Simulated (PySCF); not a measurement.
**C$_{5}$H$_{14}$N$_{2}$Si$_{2}$ (SMILES C=CC/C=N\[SiH2]N(C)[SiH3]): density, localisation and related maps**

```xyz
23

C     4.3832   -0.2024    0.3869
C     3.0750   -0.2745    0.5475
C     2.1075    0.7828    0.1071
C     1.3270    0.2215   -1.0498
N     0.2560   -0.4142   -0.9980
Si   -0.7613   -0.9375    0.2808
N    -2.2630   -0.0831    0.1214
C    -3.3832   -0.7289    0.7696
Si   -2.6227    1.2071   -0.9767
H     5.0390   -0.9938    0.7065
H     4.8549    0.6573   -0.0608
H     2.6144   -1.1469    0.9916
H     2.6416    1.6825   -0.1998
H     1.4169    1.0119    0.9198
H     1.7889    0.3609   -2.0297
H    -0.8955   -2.3679   -0.0132
H    -0.3505   -0.7577    1.6864
H    -4.1470    0.0046    1.0280
H    -3.0574   -1.2247    1.6832
H    -3.8406   -1.4833    0.1221
H    -3.6025    2.0575   -0.2879
H    -1.3779    1.9300   -1.2162
H    -3.2073    0.7258   -2.2357
```

Geometry: GFN2-xTB.

These are results of PBE0/pcSseg-1, SCF density, gas phase, non-relativistic (PySCF), not measurements.

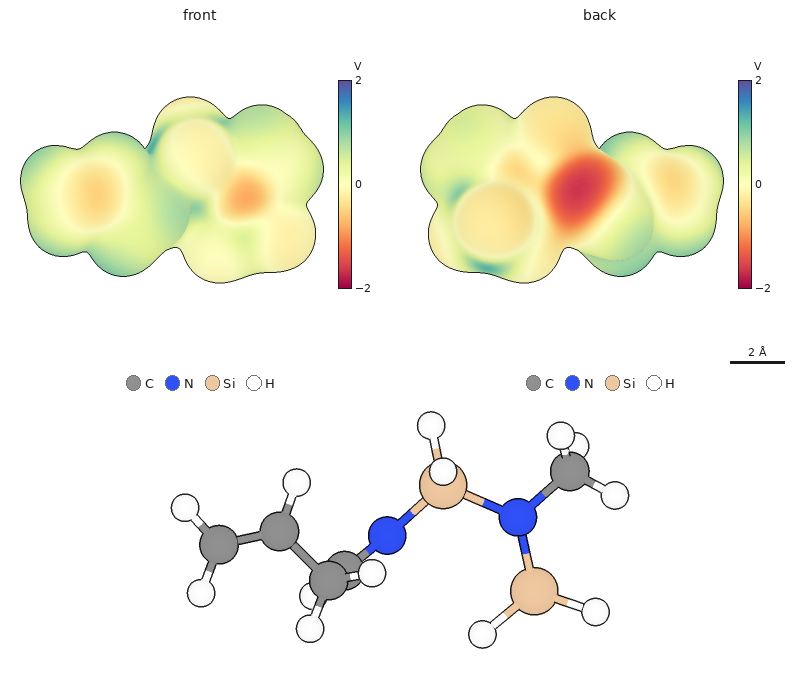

Figure 1. The electrostatic potential painted on the density surface at 0.002 e/bohr³, seen from the front and from behind; the colour scale runs from red (negative) to blue (positive). The bare structure is drawn below in the same view.

### Where is the surface potential most negative and most positive?

The most negative region (about −1.6 V) lies over N5, the most positive (about +1.1 V) over Si6 and Si9. N5 is a likely acceptor of a hydrogen bond.

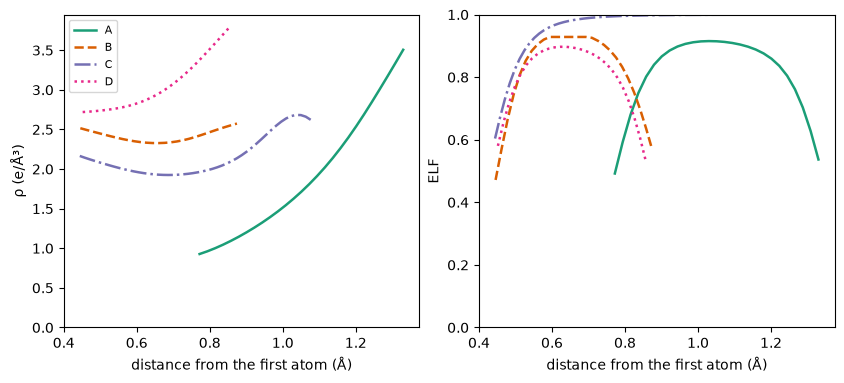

Figure 2. Total electron density and electron localisation function along straight lines between neighbouring atoms. The curves leave out the atomic cores.

### Which curve belongs to which contact (C–C, C–H, C–N and Si–N)? The first atom named is at distance zero.

Curve A: Si–N (1.72 Å): the density is about 1.1 e/Å³ at the midpoint; the ELF peaks at about 0.90 between the atoms, as expected for a shared but strongly polarised pair. Curve B: C–C (1.32 Å): the density is about 2.3 e/Å³ at the midpoint; the ELF peaks at about 0.95 between the atoms: a multiple bond. Curve C: C–H (1.08 Å): ρ at the midpoint is about 2 e/Å³; the ELF climbs to about 1 towards the hydrogen, as it does in any bond to H: a covalent bond by its length. Curve D: C–N (1.25 Å): ρ at the midpoint is about 2.9 e/Å³; the ELF peaks at about 0.90 between the atoms (a multiple bond).

The PBE0/pcSseg-1 NMR shielding run behind this (23 atoms in its input) took 2.1 min (wall time) on one thread of Arm Neoverse N1, with a peak memory of 1.1 GiB. The host was shared with other jobs, which can slow a run.
